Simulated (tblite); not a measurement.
# Run report: C₂H₈O₂Si, geometry relaxation (part 1 of 4)

System: C₂H₈O₂Si.
Method: GFN2-xTB geometry optimisation, gas phase (tblite 0.8.0).

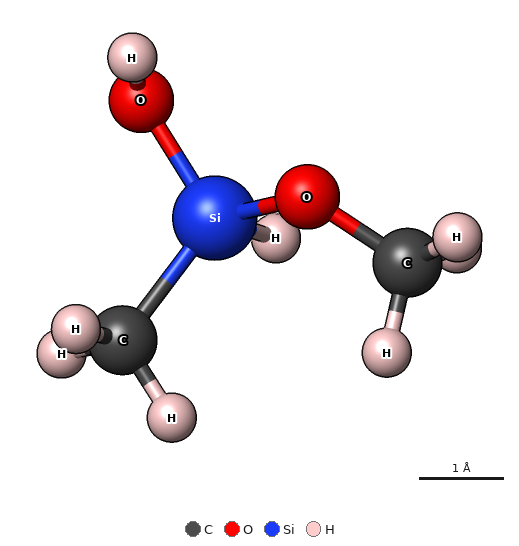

The structure as given in the input (ball-and-stick view, seen at a tilt). Bond lengths as drawn: C–H 1.09 to 1.11 Å, C–O 1.43 Å, C–Si 1.86 Å, H–O 0.97 Å, H–Si 1.48 Å and O–Si 1.64 to 1.66 Å.

**The input**
```
{"job": {"kind": "relax", "xc": "GFN2-xTB", "basis": "xTB"}, "charge": 0, "multiplicity": 1}
C      1.630900    -1.188300     0.201100
O      0.989300    -0.016000     0.704200
Si    -0.100900     0.768000    -0.243800
C     -1.777500    -0.025800    -0.213500
O     -0.159300     2.345700     0.274500
H      0.883800    -1.969900    -0.021700
H      2.304100    -1.565600     0.964500
H      2.221000    -0.952700    -0.687200
H      0.401600     0.758300    -1.635800
H     -1.728600    -1.068200    -0.555600
H     -2.491300     0.500700    -0.842200
H     -2.185100    -0.051800     0.813300
H      0.007700     2.466000     1.224400
```

The first line tells a small driver script what to run in tblite; the rest is the geometry in Å.

Hardware: 1 CPU thread, shared host.

Run as:
```bash
OMP_NUM_THREADS=1 python <driver script> task.json out
```

**Output**
```
step      E/eV     max force
  0    -498.03510    1.579
  1    -498.10506    0.501
  2    -498.11697    0.275
  3    -498.12602    0.345
  4    -498.13344    0.320
  5    -498.13970    0.279
  6    -498.14569    0.225
  7    -498.15101    0.258
  8    -498.15617    0.221
  9    -498.16132    0.225
 10    -498.16656    0.234
 11    -498.17155    0.185
 12    -498.17557    0.184
 13    -498.17831    0.139
 14    -498.18017    0.134
 15    -498.18199    0.130
 16    -498.18443    0.194
 17    -498.18729    0.203
 18    -498.18982    0.169
 19    -498.19165    0.124
 20    -498.19302    0.094
 21    -498.19414    0.091
 22    -498.19509    0.083
 23    -498.19586    0.073
 24    -498.19660    0.068
 25    -498.19750    0.087
 26    -498.19853    0.082
 27    -498.19943    0.072
 28    -498.20009    0.057
 29    -498.20061    0.074
 30    -498.20119    0.076
 31    -498.20183    0.065
 32    -498.20237    0.061
 33    -498.20272    0.048
 34    -498.20300    0.046
 35    -498.20329    0.045
 36    -498.20362    0.055
 37    -498.20395    0.050
 38    -498.20428    0.046
 39    -498.20469    0.062
 40    -498.20535    0.080
 41    -498.20643    0.094
 42    -498.20805    0.137
 43    -498.20951    0.162
 44    -498.21072    0.149
 45    -498.21208    0.110
 46    -498.21329    0.068
 47    -498.21434    0.119
 48    -498.21527    0.142
 49    -498.21564    0.060
 50    -498.21613    0.068
 51    -498.21672    0.053
 52    -498.21709    0.042
 53    -498.21727    0.056
 54    -498.21740    0.069
 55    -498.21763    0.046
 56    -498.21805    0.046
 57    -498.21832    0.042
 58    -498.21857    0.053
 59    -498.21882    0.059
 60    -498.21932    0.059
 61    -498.22013    0.104
 62    -498.22017    0.229
 63    -498.22153    0.103
 64    -498.22192    0.077
 65    -498.22241    0.051
 66    -498.22269    0.064
 67    -498.22332    0.067
 68    -498.22353    0.063
 69    -498.22366    0.052
 70    -498.22379    0.040
 71    -498.22398    0.043
 72    -498.22418    0.037
 73    -498.22432    0.030
 74    -498.22441    0.023
 75    -498.22450    0.020
 76    -498.22456    0.021
 77    -498.22460    0.030
 78    -498.22462    0.021
 79    -498.22464    0.016
 80    -498.22467    0.014
 81    -498.22473    0.020
 82    -498.22480    0.020
 83    -498.22487    0.025
 84    -498.22491    0.026
 85    -498.22496    0.025
 86    -498.22502    0.019
 87    -498.22509    0.019
 88    -498.22516    0.016
 89    -498.22522    0.017
 90    -498.22527    0.016
 91    -498.22532    0.013
 92    -498.22534    0.014
 93    -498.22536    0.014
 94    -498.22537    0.011
 95    -498.22538    0.008
```

**Trajectory as extended XYZ (Å, eV, eV/Å), 61 of the 96 frames kept, from step=0 to step=95**
```
13
Properties=species:S:1:pos:R:3:forces:R:3 step=0 energy=-498.03510
C     1.6309   -1.1883    0.2011   -0.4520   0.2380   0.3940
O     0.9893   -0.0160    0.7042    0.2730  -0.5910  -0.5900
Si   -0.1009    0.7680   -0.2438    0.9080   1.2780  -0.1860
C    -1.7775   -0.0258   -0.2135   -0.9260  -0.7480   0.4880
O    -0.1593    2.3457    0.2745    0.2110  -1.0350   0.5540
H     0.8838   -1.9699   -0.0217    0.2960   0.3280  -0.0400
H     2.3041   -1.5656    0.9645    0.0240   0.0490   0.2020
H     2.2210   -0.9527   -0.6872   -0.2010  -0.0330  -0.0060
H     0.4016    0.7583   -1.6358   -0.0660   0.2260   0.2610
H    -1.7286   -1.0682   -0.5556   -0.1060   0.3320   0.0630
H    -2.4913    0.5007   -0.8422    0.0530  -0.0810   0.0890
H    -2.1851   -0.0518    0.8133    0.0760   0.0150  -0.4820
H     0.0077    2.4660    1.2244   -0.0900   0.0230  -0.7460
13
Properties=species:S:1:pos:R:3:forces:R:3 step=2 energy=-498.11697
C     1.6241   -1.1837    0.2097    0.0890  -0.0420   0.0470
O     0.9941   -0.0273    0.6877   -0.0210   0.0580  -0.2450
Si   -0.0831    0.7910   -0.2492    0.0060  -0.2370  -0.1390
C    -1.7917   -0.0377   -0.2047    0.1470   0.0690  -0.0130
O    -0.1544    2.3207    0.2835    0.0790  -0.1380   0.0810
H     0.8909   -1.9618   -0.0233    0.0660   0.0680  -0.0460
H     2.3039   -1.5636    0.9705   -0.0270   0.0710   0.1600
H     2.2137   -0.9547   -0.6857   -0.1500  -0.0830   0.0450
H     0.4005    0.7666   -1.6296    0.0300   0.2660   0.0050
H    -1.7323   -1.0630   -0.5548   -0.0970  -0.0320  -0.0130
H    -2.4909    0.4978   -0.8393   -0.0340  -0.0720   0.0650
H    -2.1861   -0.0521    0.8053   -0.1280  -0.0290   0.0430
H     0.0069    2.4683    1.2122    0.0400   0.1000   0.0110
13
Properties=species:S:1:pos:R:3:forces:R:3 step=3 energy=-498.12602
C     1.6254   -1.1839    0.2128    0.0910  -0.0730  -0.0040
O     0.9945   -0.0281    0.6773    0.0110   0.1130  -0.0630
Si   -0.0794    0.7896   -0.2541   -0.1470  -0.3040  -0.0730
C    -1.7900   -0.0378   -0.2034    0.1090   0.0420  -0.0260
O    -0.1513    2.3110    0.2867    0.0470   0.0200  -0.0190
H     0.8942   -1.9582   -0.0249   -0.0020  -0.0360  -0.0260
H     2.3030   -1.5612    0.9760   -0.0180   0.0690   0.1550
H     2.2078   -0.9574   -0.6839   -0.0280  -0.0780  -0.0240
H     0.4010    0.7755   -1.6280    0.0640   0.2590  -0.1260
H    -1.7358   -1.0630   -0.5551   -0.0780  -0.0350  -0.0040
H    -2.4917    0.4952   -0.8369   -0.0300  -0.0430   0.0460
H    -2.1900   -0.0529    0.8051   -0.0810  -0.0220   0.0370
H     0.0080    2.4716    1.2107    0.0620   0.0880   0.1280
13
Properties=species:S:1:pos:R:3:forces:R:3 step=5 energy=-498.13970
C     1.6305   -1.1871    0.2180    0.0010  -0.0380  -0.0410
O     0.9979   -0.0256    0.6590    0.0830   0.0440   0.1290
Si   -0.0807    0.7775   -0.2649   -0.1150   0.0170   0.0220
C    -1.7867   -0.0390   -0.2014   -0.1410  -0.0980  -0.0050
O    -0.1434    2.2949    0.2918    0.0180   0.0850  -0.0100
H     0.8990   -1.9554   -0.0282   -0.0510  -0.1430   0.0530
H     2.3007   -1.5534    0.9934   -0.0200   0.0540   0.0740
H     2.1992   -0.9663   -0.6837    0.1730  -0.0800  -0.0790
H     0.4056    0.8048   -1.6336    0.0420   0.2100  -0.1790
H    -1.7456   -1.0645   -0.5555   -0.0440  -0.0520   0.0100
H    -2.4945    0.4891   -0.8308   -0.0240   0.0200  -0.0060
H    -2.1992   -0.0554    0.8050    0.0270  -0.0100  -0.0010
H     0.0129    2.4809    1.2130    0.0510  -0.0090   0.0340
13
Properties=species:S:1:pos:R:3:forces:R:3 step=6 energy=-498.14569
C     1.6332   -1.1897    0.2196   -0.0390  -0.0040  -0.0410
O     1.0018   -0.0231    0.6528    0.0600  -0.0110   0.0880
Si   -0.0843    0.7717   -0.2699    0.0170   0.1670   0.0240
C    -1.7885   -0.0420   -0.2005   -0.1820  -0.1160  -0.0030
O    -0.1389    2.2888    0.2942   -0.0010   0.0790   0.0150
H     0.9002   -1.9578   -0.0285   -0.0260  -0.1260   0.0980
H     2.2989   -1.5479    1.0043   -0.0320   0.0390  -0.0020
H     2.1992   -0.9730   -0.6855    0.2030  -0.0900  -0.0340
H     0.4089    0.8253   -1.6411   -0.0150   0.1700  -0.0800
H    -1.7518   -1.0668   -0.5554   -0.0370  -0.0770   0.0080
H    -2.4965    0.4865   -0.8278   -0.0400   0.0440  -0.0360
H    -2.2033   -0.0569    0.8051    0.0530  -0.0120   0.0070
H     0.0168    2.4854    1.2149    0.0390  -0.0620  -0.0440
13
Properties=species:S:1:pos:R:3:forces:R:3 step=8 energy=-498.15617
C     1.6363   -1.1944    0.2197   -0.0360   0.0260  -0.0110
O     1.0099   -0.0192    0.6451   -0.0480  -0.0600  -0.1220
Si   -0.0888    0.7695   -0.2775    0.1190   0.1860  -0.0060
C    -1.7982   -0.0514   -0.2005   -0.0010  -0.0010  -0.0340
O    -0.1321    2.2845    0.2982   -0.0450   0.0530  -0.0240
H     0.9014   -1.9681   -0.0225    0.0490  -0.0130   0.1290
H     2.2938   -1.5368    1.0211   -0.0350  -0.0040  -0.1050
H     2.2104   -0.9901   -0.6886    0.1190  -0.1010   0.1030
H     0.4125    0.8695   -1.6559   -0.1160   0.0860   0.1320
H    -1.7647   -1.0760   -0.5551   -0.0390  -0.0680   0.0060
H    -2.5030    0.4846   -0.8252   -0.0530   0.0180  -0.0410
H    -2.2076   -0.0606    0.8068    0.0520  -0.0230   0.0160
H     0.0258    2.4889    1.2167    0.0350  -0.0980  -0.0450
13
Properties=species:S:1:pos:R:3:forces:R:3 step=10 energy=-498.16656
C     1.6373   -1.1980    0.2180    0.0250  -0.0130   0.0260
O     1.0137   -0.0183    0.6311   -0.0960  -0.0030  -0.2130
Si   -0.0884    0.7782   -0.2843   -0.0510  -0.0290  -0.0440
C    -1.8067   -0.0596   -0.2038    0.1690   0.1080  -0.0450
O    -0.1299    2.2885    0.2991   -0.0590   0.0620  -0.0210
H     0.9050   -1.9805   -0.0067    0.0520   0.0500   0.0600
H     2.2868   -1.5270    1.0291    0.0260  -0.0470  -0.0400
H     2.2318   -1.0140   -0.6845   -0.0170  -0.0740   0.1280
H     0.4072    0.9177   -1.6618   -0.1260   0.0290   0.1470
H    -1.7794   -1.0892   -0.5541   -0.0140   0.0620   0.0120
H    -2.5127    0.4840   -0.8257    0.0010  -0.0640   0.0220
H    -2.2066   -0.0656    0.8093    0.0580  -0.0120  -0.0460
H     0.0375    2.4844    1.2166    0.0320  -0.0700   0.0140
13
Properties=species:S:1:pos:R:3:forces:R:3 step=11 energy=-498.17155
C     1.6380   -1.2000    0.2180    0.0430  -0.0330   0.0400
O     1.0135   -0.0184    0.6180   -0.0640   0.0330  -0.1620
Si   -0.0888    0.7834   -0.2890   -0.1470  -0.0860  -0.0360
C    -1.8075   -0.0618   -0.2064    0.1510   0.1020  -0.0320
O    -0.1302    2.2916    0.2992   -0.0570   0.0480  -0.0070
H     0.9084   -1.9857    0.0032    0.0160   0.0300   0.0100
H     2.2838   -1.5231    1.0322    0.0600  -0.0510   0.0340
H     2.2427   -1.0286   -0.6790   -0.0460  -0.0480   0.0740
H     0.4010    0.9438   -1.6609   -0.1020   0.0120   0.0620
H    -1.7875   -1.0943   -0.5532    0.0230   0.1190   0.0050
H    -2.5177    0.4820   -0.8254    0.0280  -0.0800   0.0410
H    -2.2044   -0.0686    0.8091    0.0680   0.0070  -0.0670
H     0.0444    2.4800    1.2165    0.0280  -0.0510   0.0370
13
Properties=species:S:1:pos:R:3:forces:R:3 step=13 energy=-498.17831
C     1.6411   -1.2047    0.2212    0.0190  -0.0330   0.0440
O     1.0119   -0.0172    0.5901    0.0320   0.0350  -0.0070
Si   -0.0962    0.7887   -0.2984   -0.1010  -0.0100  -0.0020
C    -1.8043   -0.0617   -0.2107   -0.0170   0.0190   0.0020
O    -0.1327    2.2947    0.3005   -0.0510  -0.0110   0.0350
H     0.9141   -1.9922    0.0175   -0.0370  -0.0320  -0.0270
H     2.2824   -1.5188    1.0417    0.0490  -0.0130   0.1000
H     2.2559   -1.0529   -0.6686   -0.0200  -0.0150  -0.0320
H     0.3873    0.9857   -1.6590   -0.0700  -0.0090  -0.0980
H    -1.7981   -1.0955   -0.5522    0.1000   0.0910  -0.0320
H    -2.5240    0.4750   -0.8226    0.0120  -0.0210   0.0060
H    -2.1980   -0.0722    0.8053    0.0690   0.0390  -0.0150
H     0.0562    2.4718    1.2175    0.0130  -0.0400   0.0270
13
Properties=species:S:1:pos:R:3:forces:R:3 step=14 energy=-498.18017
C     1.6426   -1.2068    0.2234    0.0000  -0.0210   0.0290
O     1.0120   -0.0161    0.5812    0.0500   0.0180   0.0270
Si   -0.1009    0.7897   -0.3012    0.0020   0.0390  -0.0050
C    -1.8031   -0.0608   -0.2119   -0.0650  -0.0060   0.0110
O    -0.1347    2.2949    0.3017   -0.0500  -0.0310   0.0470
H     0.9150   -1.9944    0.0207   -0.0290  -0.0330  -0.0150
H     2.2834   -1.5181    1.0469    0.0140   0.0120   0.0780
H     2.2584   -1.0601   -0.6662   -0.0080  -0.0150  -0.0360
H     0.3814    0.9969   -1.6604   -0.0720  -0.0180  -0.1120
H    -1.7984   -1.0932   -0.5527    0.1150   0.0360  -0.0480
H    -2.5253    0.4723   -0.8215   -0.0170   0.0170  -0.0210
H    -2.1945   -0.0723    0.8037    0.0510   0.0420   0.0280
H     0.0598    2.4685    1.2185    0.0090  -0.0400   0.0170
13
Properties=species:S:1:pos:R:3:forces:R:3 step=16 energy=-498.18443
C     1.6453   -1.2122    0.2292   -0.0270   0.0190  -0.0170
O     1.0145   -0.0126    0.5662    0.0440  -0.0200   0.0290
Si   -0.1088    0.7938   -0.3069    0.1820   0.0590  -0.0290
C    -1.8034   -0.0577   -0.2142   -0.0400  -0.0050   0.0030
O    -0.1437    2.2951    0.3070   -0.0380  -0.0510   0.0560
H     0.9149   -2.0003    0.0265    0.0200   0.0100   0.0350
H     2.2861   -1.5166    1.0602   -0.0820   0.0580  -0.0160
H     2.2627   -1.0746   -0.6627   -0.0080  -0.0280   0.0130
H     0.3633    1.0142   -1.6696   -0.0740  -0.0310  -0.0790
H    -1.7897   -1.0862   -0.5573    0.0900  -0.0640  -0.0520
H    -2.5293    0.4686   -0.8214   -0.0660   0.0620  -0.0400
H    -2.1835   -0.0692    0.8031   -0.0110   0.0190   0.0810
H     0.0672    2.4582    1.2222    0.0090  -0.0280   0.0160
13
Properties=species:S:1:pos:R:3:forces:R:3 step=17 energy=-498.18729
C     1.6466   -1.2157    0.2328   -0.0330   0.0430  -0.0380
O     1.0175   -0.0103    0.5571    0.0240  -0.0250   0.0100
Si   -0.1105    0.7979   -0.3114    0.1970   0.0250  -0.0410
C    -1.8044   -0.0552   -0.2159    0.0220   0.0090  -0.0090
O    -0.1516    2.2948    0.3123   -0.0200  -0.0510   0.0560
H     0.9149   -2.0045    0.0314    0.0400   0.0390   0.0610
H     2.2861   -1.5144    1.0693   -0.1250   0.0720  -0.0660
H     2.2656   -1.0854   -0.6601   -0.0090  -0.0340   0.0410
H     0.3480    1.0245   -1.6790   -0.0600  -0.0350  -0.0490
H    -1.7801   -1.0823   -0.5622    0.0510  -0.0740  -0.0290
H    -2.5337    0.4677   -0.8225   -0.0590   0.0520  -0.0150
H    -2.1753   -0.0662    0.8049   -0.0400  -0.0060   0.0560
H     0.0726    2.4496    1.2255    0.0120  -0.0160   0.0240
13
Properties=species:S:1:pos:R:3:forces:R:3 step=19 energy=-498.19165
C     1.6472   -1.2193    0.2366   -0.0250   0.0490  -0.0380
O     1.0236   -0.0071    0.5419   -0.0090   0.0230  -0.0180
Si   -0.1062    0.8047   -0.3211    0.0260  -0.0330  -0.0300
C    -1.8045   -0.0515   -0.2192    0.0910   0.0150  -0.0200
O    -0.1642    2.2914    0.3238    0.0180  -0.0360   0.0350
H     0.9167   -2.0100    0.0430    0.0010   0.0380   0.0600
H     2.2796   -1.5064    1.0817   -0.0960   0.0540  -0.0570
H     2.2710   -1.1056   -0.6542    0.0120  -0.0220   0.0220
H     0.3213    1.0426   -1.6971   -0.0140  -0.0370  -0.0180
H    -1.7643   -1.0791   -0.5705   -0.0190   0.0000   0.0270
H    -2.5429    0.4677   -0.8236    0.0260  -0.0090   0.0560
H    -2.1644   -0.0625    0.8085   -0.0310  -0.0390  -0.0610
H     0.0827    2.4356    1.2325    0.0210  -0.0040   0.0420
13
Properties=species:S:1:pos:R:3:forces:R:3 step=21 energy=-498.19414
C     1.6460   -1.2182    0.2365   -0.0140   0.0160  -0.0090
O     1.0272   -0.0037    0.5299    0.0020   0.0590  -0.0220
Si   -0.1021    0.8071   -0.3296   -0.0910   0.0010  -0.0010
C    -1.8001   -0.0503   -0.2220    0.0260  -0.0180  -0.0060
O    -0.1682    2.2856    0.3328    0.0290  -0.0030   0.0220
H     0.9180   -2.0111    0.0541   -0.0670   0.0090   0.0160
H     2.2692   -1.4971    1.0868   -0.0020   0.0190   0.0260
H     2.2760   -1.1203   -0.6498    0.0240   0.0030  -0.0290
H     0.3070    1.0563   -1.7084    0.0130  -0.0390  -0.0170
H    -1.7599   -1.0789   -0.5728   -0.0220   0.0230   0.0230
H    -2.5466    0.4666   -0.8199    0.0680  -0.0170   0.0410
H    -2.1616   -0.0640    0.8062    0.0130  -0.0340  -0.0720
H     0.0907    2.4285    1.2385    0.0220  -0.0190   0.0280
```

Run time: the GFN2-xTB geometry optimisation behind this (13 atoms in its input) took 0.43 s of wall time on one thread of Arm Neoverse V1, with a peak memory of 0.18 GiB. The machine was shared, so the time is rough.
